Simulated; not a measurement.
A series of calculations on C2H6N2

Part 1: Relaxation

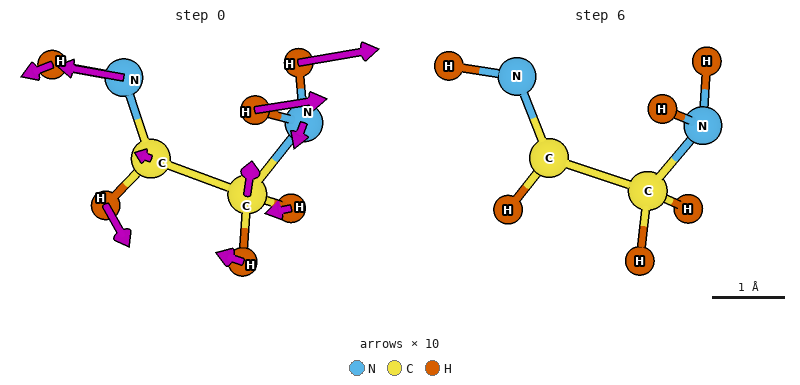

The structure of C₂H₆N₂ before (left) and after (right) a relaxation, at one scale. The purple arrows give the displacements, magnified 10 times.

A ball-and-stick model, seen at a tilt.

The run was meant to prepare an end point of a later path (inversion) calculation, from a guessed geometry; whether the relaxed structure still is that end point isn't judged here.

All numbers below come from RKS PBE/def2-SVP. Settings: no spin polarisation; force threshold 0.015 eV/Å; at most 40 steps.

> What changed between the two?

The energy falls by 6.93 kcal/mol in 6 geometry steps. Largest force component: 2.3 eV/Å at the start, 0.013 eV/Å at the end. An H atom moves most after the best rigid fit: 0.12 Å. By element the largest moves are H 0.12 Å, N 0.10 Å, C 0.07 Å. Some distances before and after: C–N 1.548 → 1.451 Å, H–N 1.086 → 1.034 Å, C–H 1.083 → 1.116 Å, C–C 1.485 → 1.515 Å. Bond angles that change, for instance: C–N–H 101.5° → 107.8°, C–C–H 112.4° → 107.7°, C–C–N 112.7° → 116.7°.

Part 2: Relaxation

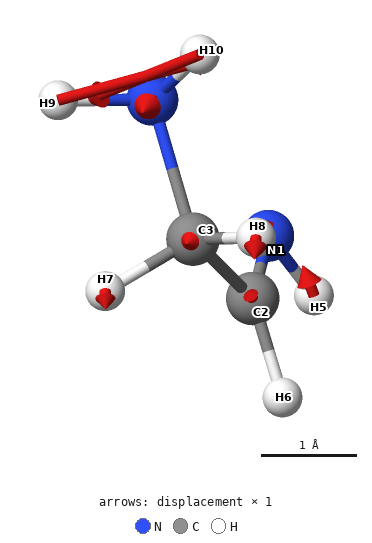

A relaxation of C2H6N2. The starting structure is drawn; red arrows show the displacements, at their true length. The two geometries are superimposed by the best rigid fit.

A ball-and-stick model, seen from a free direction.

The run was meant to prepare an end point of a later path (inversion) calculation, from a guessed geometry; whether the relaxed structure still is that end point isn't judged here.

Theory: RKS PBE/def2-SVP. Settings: no spin polarisation; force threshold 0.015 eV/Å; at most 40 steps.

Question: Atoms of which element are displaced furthest, and by how much?

Answer: Hydrogen: up to 1.76 Å, against 0.47 Å for nitrogen.

Question: Describe the change and its energy.

Answer: An H atom moves most after the best rigid fit: 1.76 Å. By element the largest moves are H 1.76 Å, N 0.47 Å, C 0.20 Å. Some distances before and after: C–N 1.548 → 1.451 Å, H–N 1.086 → 1.034 Å, C–H 1.083 → 1.116 Å, C–C 1.485 → 1.515 Å. Among the angles between lasting bonds that change: C–N–H 101.5° → 107.8°, C–C–H 112.4° → 107.9°, C–C–N 112.7° → 116.6°. Among other motions, groups turn about C–N by about 175°. The energy falls by 15.6 kcal/mol in 31 accepted moves (38 points after the start). The largest force component goes from 2.2 to 0.013 eV/Å. The line search rejected the trial steps at points 10, 13, 15, 22, 25, 27, 35 of the run, counted from 0.

Part 3: Path

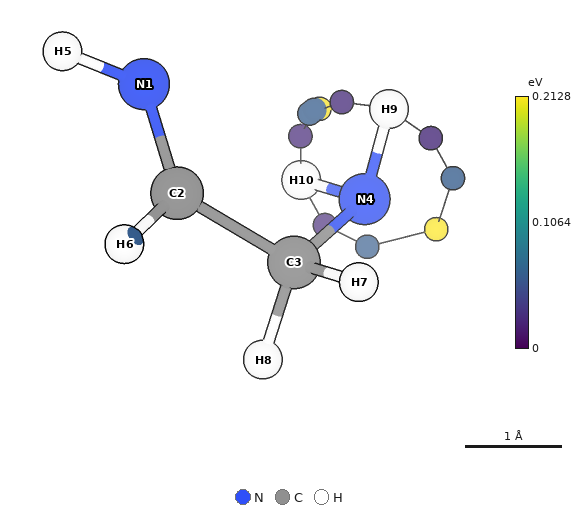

A nudged-elastic-band calculation for C₂H₆N₂. Images are numbered from 0 (start) to 6 (end). The start is drawn whole; smaller spheres mark the moving atoms (H) in the later images, joined by lines and coloured by the energy of the image relative to the start. Style: ball-and-stick. Shown at a tilt.

The calculation used RKS PBE/def2-SVP. Settings: 5 movable images; climbing image; force threshold 0.03 eV/Å; iteration limit 60; starting path through a guess of the saddle point.

> Describe the path and its energy.

The motion is an umbrella inversion at N4. No bond forms or breaks between the ends. Among the angles between lasting bonds that change up to the highest image: H9–N4–H10 102.8° → 120.7°, C3–N4–H9 107.8° → 122.2°. The barrier is about 0.213 eV in both directions, with image 3 at the top; the ends have the same energy. The band converged in 30 iterations, with a climbing image at the top. At the top, the vibrational analysis gives one imaginary mode (588i cm⁻¹), as a transition state must have.

Cost: 11 min on 1 thread of Intel(R) Xeon(R) Processor @ 2.50GHz (Skylake/Cascade Lake), with other jobs on the host, peak memory 0.17 GiB.
